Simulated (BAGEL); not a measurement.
# doublet BHSClF+ at 4 levels

Aim: a comparison of 4 runs (UHF/STO-3G, ROHF/6-31G*, UHF/6-31G*, ROHF/def2-SVPD) of doublet BHSClF+. 

Program for the calculation: BAGEL 1.2.2.

30 further runs of the same task are left out: 30 set aside as unsound or not needed.

### Step 1. The structure to begin with

BHSClF+: 5 atoms, total charge +1, spin state doublet. As SMILES of the parent species, `FB(S)Cl`. The coordinates come from a PBE0-D4/def2-TZVP relaxation. This is one conformer, not always the lowest. That shape belongs to the parent species and isn't relaxed for this state.

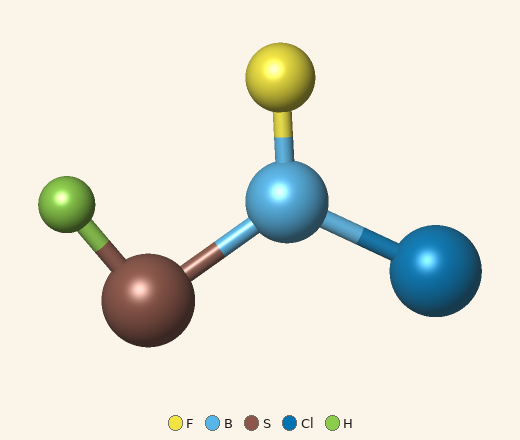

Viewed from a chosen angle; fluorine yellow, boron blue, sulfur brown, chlorine blue, hydrogen green.

### Step 2. The energy at UHF/STO-3G (density fitting with qzvpp-jkfit) (run 1)

calc.json

```json
{ "bagel": [

{
  "title": "molecule",
  "basis": "sto-3g",
  "df_basis": "qzvpp-jkfit",
  "angstrom": true,
  "geometry": [
    { "atom": "F", "xyz": [      -0.530000,      -1.166500,       0.714900 ] },
    { "atom": "B", "xyz": [      -0.425100,      -0.151000,      -0.119600 ] },
    { "atom": "S", "xyz": [       1.059600,       0.851000,      -0.211000 ] },
    { "atom": "Cl", "xyz": [      -1.776300,       0.224400,      -1.165000 ] },
    { "atom": "H", "xyz": [       1.721700,       0.168500,       0.739200 ] }
  ]
},

{ "title": "uhf", "charge": 1, "nopen": 1 },

{ "title": "print", "file": "orbitals.molden", "orbitals": true }

]}
```

Started as:

```console
BAGEL_NUM_THREADS=1 BAGEL calc.json > calc.out
```

Output:

```text
* using 1 threads per process

  ===============================================================
  ===============================================================

  *** Geometry ***

  { "atom" : "F", "xyz" : [     -1.001555,     -2.204366,      1.350965 ] },
  { "atom" : "B", "xyz" : [     -0.803323,     -0.285349,     -0.226011 ] },
  { "atom" : "S", "xyz" : [      2.002354,      1.608157,     -0.398732 ] },
  { "atom" : "Cl", "xyz" : [     -3.356721,      0.424055,     -2.201531 ] },
  { "atom" : "H", "xyz" : [      3.253541,      0.318419,      1.396886 ] },

  Number of auxiliary basis functions:      426

  Since a DF basis is specified, we compute 2- and 3-index integrals:
    o Being stored without compression. Storage requirement is 0.003 GB

  Number of basis functions:       29
  Number of electrons      :       48

    * METHOD: MOLECULE                             0.13

  *** Open-shell HF ***

  === Nuclear Repulsion ===
   184.4371123517

      * DIIS with orbital gradients will be used.

  === UHF iteration (sto-3g) ===
      0       -970.46288751          0.04097717           0.04
      1       -970.58953313          0.01596369           0.04
      2       -970.60276363          0.00593853           0.04
      3       -970.60484912          0.00056325           0.04
      4       -970.60499176          0.00007953           0.04
      5       -970.60501963          0.00002259           0.04
      6       -970.60502785          0.00001233           0.04
      7       -970.60503148          0.00000755           0.04
      8       -970.60503294          0.00000294           0.04
      9       -970.60503301          0.00000093           0.04
     10       -970.60503301          0.00000031           0.04
     11       -970.60503301          0.00000017           0.04
     12       -970.60503302          0.00000008           0.04
     13       -970.60503302          0.00000003           0.04
     14       -970.60503302          0.00000001           0.04
     15       -970.60503302          0.00000001           0.04
    * SCF iteration converged.

    * S^2 (UHF) is 0.7569

    * Permanent dipole moment:
           (   -2.484767,    -0.421271,    -0.948401) a.u.

    * METHOD: UHF                                  0.74

    * METHOD: PRINT                                0.00

  ===============================================================
```

Run time: 1.1 s. Hardware: 1 thread of Arm Neoverse V2, shared host.

### Step 3. A single-point energy at ROHF/6-31G(d) (density fitting with qzvpp-jkfit, spherical functions) (run 2)

input.json

```json
{ "bagel": [

{
  "title": "molecule",
  "basis": "6-31gs.json",
  "df_basis": "qzvpp-jkfit",
  "angstrom": true,
  "geometry": [
    { "atom": "F", "xyz": [   -0.530000,   -1.166500,    0.714900 ] },
    { "atom": "B", "xyz": [   -0.425100,   -0.151000,   -0.119600 ] },
    { "atom": "S", "xyz": [    1.059600,    0.851000,   -0.211000 ] },
    { "atom": "Cl", "xyz": [   -1.776300,    0.224400,   -1.165000 ] },
    { "atom": "H", "xyz": [    1.721700,    0.168500,    0.739200 ] }
  ]
},
{
  "title": "rohf",
  "charge": 1,
  "nopen": 1
},
{
  "title": "print",
  "file": "orbitals.molden",
  "orbitals": true
}

]}
```

The basis set 6-31G* is read from a file made from the Basis Set Exchange's data (not shown).

Started as:

```console
BAGEL_NUM_THREADS=1 BAGEL input.json > input.out
```

Output:

```text
* using 1 threads per process

  ===============================================================
  ===============================================================

  *** Geometry ***

  { "atom" : "F", "xyz" : [     -1.001555,     -2.204366,      1.350965 ] },
  { "atom" : "B", "xyz" : [     -0.803323,     -0.285349,     -0.226011 ] },
  { "atom" : "S", "xyz" : [      2.002354,      1.608157,     -0.398732 ] },
  { "atom" : "Cl", "xyz" : [     -3.356721,      0.424055,     -2.201531 ] },
  { "atom" : "H", "xyz" : [      3.253541,      0.318419,      1.396886 ] },

  Number of auxiliary basis functions:      426

  Since a DF basis is specified, we compute 2- and 3-index integrals:
    o Being stored without compression. Storage requirement is 0.015 GB

  Number of basis functions:       66
  Number of electrons      :       48

    * METHOD: MOLECULE                             0.17

  *** Open-shell HF ***

  === Nuclear Repulsion ===
   184.4371123517

      * DIIS with orbital gradients will be used.

  === ROHF iteration (6-31gs.json) ===
      0       -981.27492286          0.04198639           0.10
      1       -981.40056336          0.02691173           0.10
      2       -981.43400926          0.01693564           0.10
      3       -981.45440664          0.00112608           0.10
      4       -981.45477624          0.00036351           0.10
      5       -981.45484950          0.00013809           0.11
      6       -981.45486596          0.00005231           0.10
      7       -981.45487085          0.00001762           0.10
      8       -981.45487274          0.00000539           0.10
      9       -981.45487333          0.00000242           0.10
     10       -981.45487335          0.00000093           0.10
     11       -981.45487335          0.00000027           0.10
     12       -981.45487334          0.00000011           0.10
     13       -981.45487334          0.00000003           0.10
     14       -981.45487334          0.00000002           0.10
     15       -981.45487334          0.00000001           0.10
     16       -981.45487334          0.00000001           0.10
    * SCF iteration converged.

    * S^2 (ROHF) is 0.7500

    * Permanent dipole moment:
           (   -2.271097,    -0.784593,    -0.516591) a.u.

    * METHOD: ROHF                                 1.90

    * METHOD: PRINT                                0.01

  ===============================================================
```

Wall time 2.3 s (1 thread of Arm Neoverse V2, shared host).

Run 3 isn't shown in full; the table further down has it.

### Step 4. A single-point energy at ROHF/def2-SVPD (density fitting with qzvpp-jkfit) (run 4)

hf.json

```json
{ "bagel": [

{
  "title": "molecule",
  "basis": "def2-svpd.json",
  "df_basis": "qzvpp-jkfit",
  "angstrom": true,
  "geometry": [
    { "atom": "F", "xyz": [      -0.530000,      -1.166500,       0.714900 ] },
    { "atom": "B", "xyz": [      -0.425100,      -0.151000,      -0.119600 ] },
    { "atom": "S", "xyz": [       1.059600,       0.851000,      -0.211000 ] },
    { "atom": "Cl", "xyz": [      -1.776300,       0.224400,      -1.165000 ] },
    { "atom": "H", "xyz": [       1.721700,       0.168500,       0.739200 ] }
  ]
},

{ "title": "rohf", "charge": 1, "nopen": 1 },

{ "title": "print", "file": "orbitals.molden", "orbitals": true }

]}
```

The basis set def2-SVPD is read from a file made from the Basis Set Exchange's data (not shown).

Started as:

```console
BAGEL_NUM_THREADS=1 BAGEL hf.json > hf.out
```

Output:

```text
* using 1 threads per process

  ===============================================================
  ===============================================================

  *** Geometry ***

  { "atom" : "F", "xyz" : [     -1.001555,     -2.204366,      1.350965 ] },
  { "atom" : "B", "xyz" : [     -0.803323,     -0.285349,     -0.226011 ] },
  { "atom" : "S", "xyz" : [      2.002354,      1.608157,     -0.398732 ] },
  { "atom" : "Cl", "xyz" : [     -3.356721,      0.424055,     -2.201531 ] },
  { "atom" : "H", "xyz" : [      3.253541,      0.318419,      1.396886 ] },

  Number of auxiliary basis functions:      426

  Since a DF basis is specified, we compute 2- and 3-index integrals:
    o Being stored without compression. Storage requirement is 0.038 GB

  Number of basis functions:      105
  Number of electrons      :       48

    * METHOD: MOLECULE                             0.19

  *** Open-shell HF ***

  === Nuclear Repulsion ===
   184.4371123517

      * DIIS with orbital gradients will be used.

  === ROHF iteration (def2-svpd.json) ===
      0       -980.90153798          0.03737084           0.19
      1       -981.05250504          0.02743064           0.19
      2       -981.10833250          0.01668550           0.20
      3       -981.14688045          0.00130382           0.19
      4       -981.14755658          0.00034739           0.19
      5       -981.14766769          0.00013904           0.19
      6       -981.14769093          0.00004060           0.19
      7       -981.14769862          0.00001606           0.19
      8       -981.14770015          0.00000717           0.20
      9       -981.14770042          0.00000272           0.19
     10       -981.14770047          0.00000092           0.19
     11       -981.14770046          0.00000028           0.19
     12       -981.14770046          0.00000010           0.19
     13       -981.14770046          0.00000004           0.19
     14       -981.14770046          0.00000002           0.20
     15       -981.14770046          0.00000001           0.20
     16       -981.14770046          0.00000001           0.19
    * SCF iteration converged.

    * S^2 (ROHF) is 0.7500

    * Permanent dipole moment:
           (   -2.167560,    -0.819785,    -0.430816) a.u.

    * METHOD: ROHF                                 3.49

    * METHOD: PRINT                                0.02

  ===============================================================
```

Run time: 4.2 s. Hardware: 1 thread of Arm Neoverse V2, shared host; peak memory 0.13 GiB.

### Step 5. Overview of the runs

```
run                                                                level  energy (Eh)   ⟨S²⟩  wall time
  1                        UHF/STO-3G (density fitting with qzvpp-jkfit)  -970.605033  0.757      1.1 s
  2  ROHF/6-31G* (density fitting with qzvpp-jkfit, spherical functions)  -981.454873  0.750      2.3 s
  3   UHF/6-31G* (density fitting with qzvpp-jkfit, spherical functions)  -981.459517  0.761      2.4 s
  4                    ROHF/def2-SVPD (density fitting with qzvpp-jkfit)  -981.147700  0.750      4.2 s
```

### Step 6. What came out

```
           quantity          value
run 4: total energy  -981.14770 Eh
        run 4: ⟨S²⟩          0.750
```

In run 1 the basis is minimal, so the values are rough. All runs together took 10 s, the longest 4.2 s.
